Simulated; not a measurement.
The crystal is InS (GaSe type monolayer).

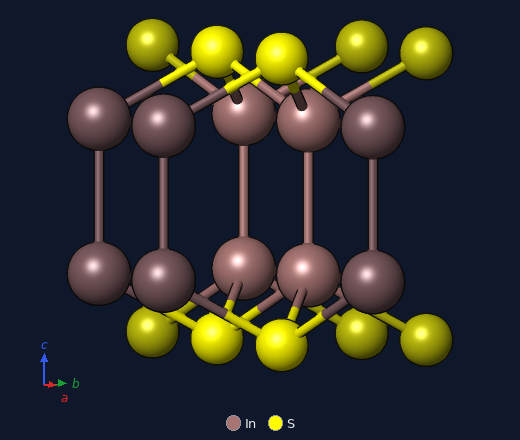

The structure (indium brown, sulfur yellow). 2×1×1 cells are drawn. Some periodic images of atoms are drawn too.

The cell holds 4 atoms: 2 In and 2 S. Its edges and angles: a = 3.875 Å, b = 3.875 Å, c = 33.600 Å, α = 90.0°, β = 90.0°, γ = 120.0°. Vacuum lies along c.

```xyz
4
Lattice="3.8747 0.0000 0.0000 -1.9373 3.3556 0.0000 0.0000 0.0000 33.6000" Properties=species:S:1:pos:R:3
In    0.0000    2.2371   18.1993
In    0.0000    2.2371   15.4007
S     1.9373    1.1185   19.3935
S     1.9373    1.1185   14.2065
```

The structure was relaxed with PBE-D3(BJ). At the settings of the band run the largest force is still 0.07 eV/Å. The runs that relaxed it are not among those shown.

Gaps computed with an electronic-structure code without a self-energy: PBE 1.85 eV and PBE+SOC 1.85 eV.

Q: Estimate the G0W0@PBE gap with 6×6×1 mesh, 350 empty bands, screening to 50 eV, PAW set soft_1 files.

About 3.19 eV: on its mesh the run moves the gap from 1.86 eV by +1.33 eV. Bands and cutoff are finite, so the gap is not at the basis limit. The miss can reach some tenths of an eV and take either sign; the mesh is an error of its own. The mesh in the plane is coarse for a sheet; gap and any exciton binding can still move on denser ones. The many-body steps are scalar-relativistic: spin-orbit coupling is not in them.

Measured cost of the runs behind these results (InS, 4 atoms, k-mesh 6×6×1, cutoff 420 eV), all on 8 threads of Arm Neoverse V2, shared host:

| run | level | empty bands | screening cutoff | frequencies | wall time |
| --- | --- | --- | --- | --- | --- |
| SCF and bands | PBE | – | – | – | 3.2 s |
| G0W0 | PBE | 350 | 50 eV | contour deformation | 97 s |
| SCF and bands | PBE, spin-orbit | – | – | – | 9.9 s |

[Paths, hosts, dates, memory and timing lines, banners, echoed tables and standing remarks are left out of the program output.]

[Logs are printed without paths, hosts, clocks, repeated set-up lines and the standing remarks that a program may print on its own settings, such as how far it seeks lower states.]

[Runs of the session that timed out or met a known fault of the program may be left out.]

[Cells called generated may have been cut or substituted from an entry of the Crystallography Open Database or the Materials Project.]

[Hosts, paths, dates, database ids (printed as entryN), source tags and the programs' standing remarks are cut or masked in the printed files.]
